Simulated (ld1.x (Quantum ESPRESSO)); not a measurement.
# Pseudopotential generation for tin: PAW, PBEsol

Do these settings give a usable potential? It is generated, then checked for transferability, scattering, ghosts and hardness.

Program: ld1.x (Quantum ESPRESSO) 7.5. Reference atom: PBEsol, scalar-relativistic, spherical and spin-unpolarised. All values are calculated.

### 1 The atom and the settings

Typed settings, in words:

* element: tin (Sn, Z = 50)
* type: PAW
* frozen core: [Ar] 3d10
* valence charge: 22
* reference configuration: 4s2 4p6 4d10 5s2 5p2
* partial waves: 4s (bound): rcut 1.05, rcutus 1.25 bohr; 5s (bound): rcut 1.05, rcutus 1.25 bohr; 4p (bound): rcut 1.15, rcutus 1.40 bohr; 5p (bound): rcut 1.15, rcutus 1.40 bohr; 4d (bound): rcut 1.35, rcutus 1.80 bohr; 4d channel at -1.05 Ry: rcut 1.35, rcutus 1.80 bohr
* local potential: all-electron potential smoothed inside 0.95 bohr (lloc = -1)
* core correction: Bessel-smoothed model core inside 0.75 bohr
* augmentation charge: GAUSS, radius 1.10 bohr

The nodes and maxima of the atom's own shells, from an earlier all-electron run, set the scale for the radii.

All-electron outer shells of the reference configuration (PBEsol, scalar-relativistic, ld1.x):

```tsv
shell	level (eV)	outermost node (bohr)	outermost maximum (bohr)
3p	-698.48	0.14	0.30
3d	-473.39	–	0.25
4s	-133.74	0.40	0.74
4p	-89.56	0.41	0.79
4d	-25.79	0.39	0.88
5s	-10.59	0.98	2.01
5p	-3.71	1.09	2.55
```

### 2 Generating the potential

Contents of Sn.in:

```
 &input
   title='Sn', zed=50., rel=1, dft='PBESOL', iswitch=3,
   config='[Kr] 4d10 5s2 5p2',
   nld=3, rlderiv=1.95, eminld=-12.0, emaxld=5.0, deld=0.04
 /
 &inputp
   pseudotype=3, lpaw=.true., tm=.true., lloc=-1, rcloc=0.95,
   nlcc=.true., new_core_ps=.true., rcore=0.75,
   which_augfun='GAUSS', rmatch_augfun=1.10,
   file_pseudopw='Sn.UPF', file_wfcaegen='ae.wfc', file_wfcncgen='nc.wfc', file_beta='beta', file_chi='chi', file_wfcusgen='us.wfc'
 /
6
4S  1  0   2.00   0.00  1.05  1.25  0.0
5S  2  0   2.00   0.00  1.05  1.25  0.0
4P  2  1   6.00   0.00  1.15  1.40  0.0
5P  3  1   2.00   0.00  1.15  1.40  0.0
4D  3  2  10.00   0.00  1.35  1.80  0.0
4D  3  2   0.00  -1.05  1.35  1.80  0.0
 &test
   configts(1)='4s2 4p6 4d10 5s2 5p2'
 /
```

Started as:

```bash
$ ld1.x < Sn.in > Sn.out
```

Output in Sn.out (without the banner and most projector matrices):

```text
     Program LD1 v.7.5
     --------------------------- All-electron run ----------------------------

     Sn
     scalar relativistic calculation

     atomic number is 50.00
     dft =PBESOL   lsd =0 sic =0 latt =0  beta=0.20 tr2=1.0E-14
     Exchange-correlation= PBESOL
                           (   1   4  10   8   0   0   0)
     mesh =1243 r(mesh) = 100.78374 a.u. xmin = -7.00 dx = 0.01250
     1 Ry =  13.60569312 eV, c = 137.03599908

     n l     nl                  e(Ry)          e(Ha)          e(eV)
     1 0     1S 1( 2.00)     -2131.3869     -1065.6934    -28998.9959
     2 0     2S 1( 2.00)      -321.7812      -160.8906     -4378.0568
     2 1     2P 1( 6.00)      -288.9123      -144.4562     -3930.8524
     3 0     3S 1( 2.00)       -62.0766       -31.0383      -844.5950
     3 1     3P 1( 6.00)       -51.3374       -25.6687      -698.4806
     4 0     4S 1( 2.00)        -9.8300        -4.9150      -133.7441
     4 1     4P 1( 6.00)        -6.5828        -3.2914       -89.5638
     3 2     3D 1(10.00)       -34.7934       -17.3967      -473.3884
     4 2     4D 1(10.00)        -1.8957        -0.9478       -25.7922
     5 0     5S 1( 2.00)        -0.7787        -0.3894       -10.5950
     5 1     5P 1( 2.00)        -0.2726        -0.1363        -3.7085

     final scf error:  4.6E-15 reached in  32 iterations

     Etot =  -12348.908598 Ry,   -6174.454299 Ha, -168015.460795 eV

     Ekin =   12892.427417 Ry,    6446.213708 Ha,  175410.411044 eV
     Encl =  -29868.088921 Ry,  -14934.044460 Ha, -406376.052026 eV
     Eh   =    4950.728466 Ry,    2475.364233 Ha,   67358.092245 eV
     Exc  =    -323.975561 Ry,    -161.987780 Ha,   -4407.912059 eV

     normalization and overlap integrals

     s(1S/1S) =  1.000000  <r> =   0.0291  <r2> =    0.0011  r(max) =   0.0188
     s(2S/2S) =  1.000000  <r> =   0.1256  <r2> =    0.0186  r(max) =   0.1068
     s(2P/2P) =  1.000000  <r> =   0.1096  <r2> =    0.0147  r(max) =   0.0853
     s(3S/3S) =  1.000000  <r> =   0.3396  <r2> =    0.1318  r(max) =   0.3090
     s(3P/3P) =  1.000000  <r> =   0.3379  <r2> =    0.1325  r(max) =   0.3013
     s(4S/4S) =  1.000000  <r> =   0.8185  <r2> =    0.7584  r(max) =   0.7412
     s(4P/4P) =  1.000000  <r> =   0.8860  <r2> =    0.8974  r(max) =   0.7890
     s(3D/3D) =  1.000000  <r> =   0.3147  <r2> =    0.1176  r(max) =   0.2498
     s(4D/4D) =  1.000000  <r> =   1.1000  <r2> =    1.4412  r(max) =   0.8829
     s(5S/5S) =  1.000000  <r> =   2.3928  <r2> =    6.5456  r(max) =   2.0147
     s(5P/5P) =  1.000000  <r> =   3.2290  <r2> =   12.2211  r(max) =   2.5548

     ------------------------ End of All-electron run ------------------------

     --------------------- Generating PAW atomic setup --------------------

      Generating local potential from pseudized AE potential:
      Matching radius rcloc =   0.9500

      Local pseudo, rcloc= 0.940 Estimated cut-off energy=    28.18 Ry

      Computing core charge for nlcc:

       r > 0.75 : true rho core
      Core charge pseudized with two Bessel functions
      Integrated core pseudo-charge :   5.83
      Wfc-us  4S rcutus= 1.237  Estimated cut-off energy=    35.47 Ry
      Wfc-us  5S rcutus= 1.237  Estimated cut-off energy=    70.28 Ry
      Wfc-us  4P rcutus= 1.402  Estimated cut-off energy=    43.56 Ry
      Wfc-us  5P rcutus= 1.402  Estimated cut-off energy=    80.53 Ry
      Wfc-us  4D rcutus= 1.800  Estimated cut-off energy=    37.12 Ry
      Wfc-us  4D rcutus= 1.800  Estimated cut-off energy=    54.05 Ry

     Required augmentation: GAUSS   radius:    1.100000
     Message from routine us2paw:
     GAUSS augmentation functions are ususally harder than BESSEL; use BESSEL instead unless you have discontinuity in local potential

     Estimated PAW energy = -708.259708 Ryd

     The PAW screened D coefficients
    35.74037    14.47119     0.00000     0.00000     0.00000     0.00000
    14.47119     5.86288     0.00000     0.00000     0.00000     0.00000
     0.00000     0.00000     4.23006     3.92284     0.00000     0.00000
     0.00000     0.00000     3.92284     1.97853     0.00000     0.00000
     0.00000     0.00000     0.00000     0.00000    -1.12301    -0.37242
     0.00000     0.00000     0.00000     0.00000    -0.37242    -0.10207

     The PAW descreened D coefficients (US)
     9.63397     3.37688     0.00000     0.00000     0.00000     0.00000
     3.37688     1.07675     0.00000     0.00000     0.00000     0.00000
     0.00000     0.00000     8.16452    -1.21574     0.00000     0.00000
     0.00000     0.00000    -1.21574    -1.96937     0.00000     0.00000
     0.00000     0.00000     0.00000     0.00000    19.13625     9.76088
     0.00000     0.00000     0.00000     0.00000     9.76088     4.77341

     ------------------- End of pseudopotential generation -------------------

     [... the all-electron block is printed once more ...]


     Computing logarithmic derivative in   1.95277
     Computing logarithmic derivative in   1.95277
     Computing the partial wave expansion
     R is outside the sphere for l=    0 j= 0.00
     R is outside the sphere for l=    0 j= 0.00
     R is outside the sphere for l=    1 j= 0.00
     R is outside the sphere for l=    1 j= 0.00
     R is outside the sphere for l=    2 j= 0.00
     R is outside the sphere for l=    2 j= 0.00

     ---------------------- Testing the pseudopotential ----------------------

     Sn
     scalar relativistic calculation

     atomic number is 50.00   valence charge is 22.00
     dft = SLA  PW   PSX  PSC   lsd =0 sic =0 latt =0  beta=0.20 tr2=1.0E-14
     mesh =1243 r(mesh) = 100.78374 xmin = -7.00 dx = 0.01250

     n l     nl             e AE (Ry)        e PS (Ry)    De AE-PS (Ry)
     1 0     4S   1( 2.00)       -9.83001       -9.82984       -0.00017
     2 1     4P   1( 6.00)       -6.58282       -6.58270       -0.00012
     3 2     4D   1(10.00)       -1.89569       -1.89559       -0.00010
     2 0     5S   1( 2.00)       -0.77871       -0.77867       -0.00004
     3 1     5P   1( 2.00)       -0.27257       -0.27256       -0.00001

     eps = 4.9E-16  iter = 12

     Etot =  -12348.908598 Ry,   -6174.454299 Ha, -168015.460795 eV
     Etotps =  -708.259648 Ry,    -354.129824 Ha,   -9636.363423 eV

     Ekin =     560.667523 Ry,     280.333762 Ha,    7628.270268 eV
     Encl =   -1305.258919 Ry,    -652.629459 Ha,  -17758.952293 eV
     Ehrt =     360.308362 Ry,     180.154181 Ha,    4902.245002 eV
     Ecxc =    -323.976615 Ry,    -161.988307 Ha,   -4407.926400 eV
     (Ecc =     -17.562706 Ry,      -8.781353 Ha,    -238.952782 eV)

     ---------------------- End of pseudopotential test ----------------------
```

Wall time 1.9 s (1 thread of Neoverse-V2, shared host). (Generation and the later configuration tests together.)

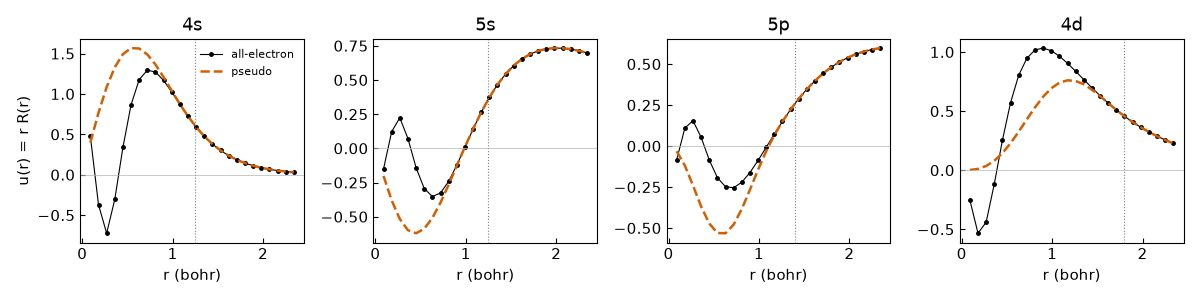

All-electron and pseudo partial waves (4s, 5s, 5p, 4d), with the matching radii dotted. The curves join 26 sampled radii, too few to resolve the innermost nodes.

[end of part 1 of 2]
